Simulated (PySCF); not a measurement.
## Electronic structure of C6H13BF2Si in real space

```xyz
23

B    -0.2767    1.9595    0.6971
C     0.3978    0.7886   -0.0542
Si   -0.9018   -0.6001   -0.3238
C    -1.4255   -1.3312    1.3470
C    -2.3859    0.1529   -1.2424
C     1.4215    0.9770   -1.1367
C     1.8380    0.4218    0.1948
C     2.3110   -0.9965    0.2846
F     1.9503   -1.5732    1.4658
F     3.6706   -1.0533    0.2610
H    -0.8450    2.7881    0.0981
H    -0.2649    1.9912    1.8662
H    -0.3129   -1.6339   -1.2010
H    -0.5759   -1.7292    1.8929
H    -1.8916   -0.5748    1.9730
H    -2.1410   -2.1374    1.2157
H    -2.9001    0.8852   -0.6274
H    -2.0797    0.6520   -2.1565
H    -3.1050   -0.6140   -1.5123
H     1.7386    1.9785   -1.3888
H     1.4305    0.3004   -1.9803
H     2.4026    1.0685    0.8587
H     1.9405   -1.6442   -0.5216
```

Geometry: GFN2-xTB.

Theory: PBE0/pcSseg-1, SCF density, gas phase, non-relativistic in PySCF 2.14.0.

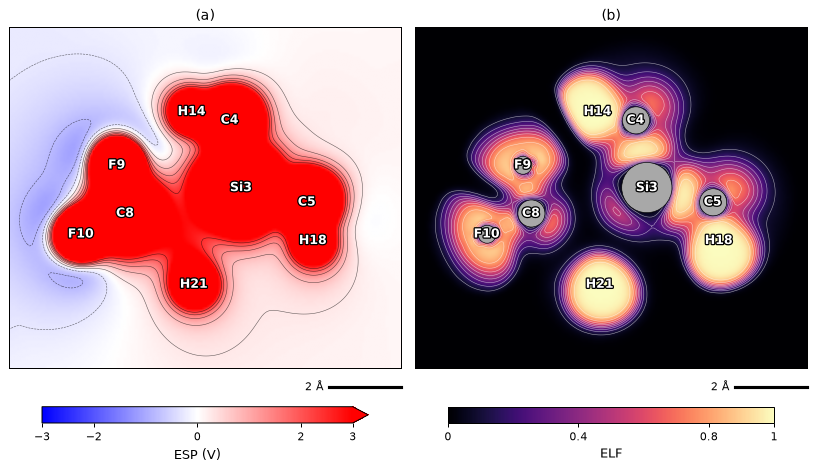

Figure 1. (a) molecular electrostatic potential; (b) ELF on the plane of atoms F9, C8 and F10. Grey discs cover the atomic cores in the ELF map.

> Interpret the plot.

The plane passes through Si, C, F and H nuclei. C–F (1.36 Å): the ELF peaks at about 0.85 between the atoms (a polar covalent bond). C–Si (1.90 Å): the ELF peaks at about 0.95 between the atoms (a shared electron pair). C–H (1.09 Å): the ELF climbs to about 1 towards the hydrogen, as it does in any bond to H: an ordinary covalent bond to hydrogen. The ELF also peaks beside F10 and F9, away from the bonds: lone-pair regions. In this plane, outside the dense part of the molecule, the potential is most negative (−1.1 V) near F10.

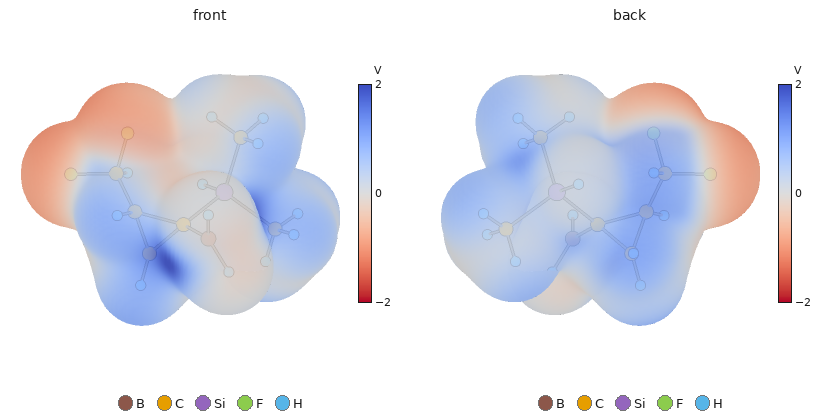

Figure 2. The molecular electrostatic potential painted on the density surface at 0.002 e/bohr³, seen from the front and from behind; the colour scale runs from red (negative) to blue (positive).

> Describe the electrostatic potential map.

The most negative region (about −1.0 V) lies over F9 and F10, the most positive (about +1.8 V) over B1.

The PBE0/pcSseg-1 NMR shielding run behind this (23 atoms in its input) needed 2.1 min of wall time on one thread of Arm Neoverse N1, with a peak memory of 1.1 GiB. The host was shared, so the time is rough.
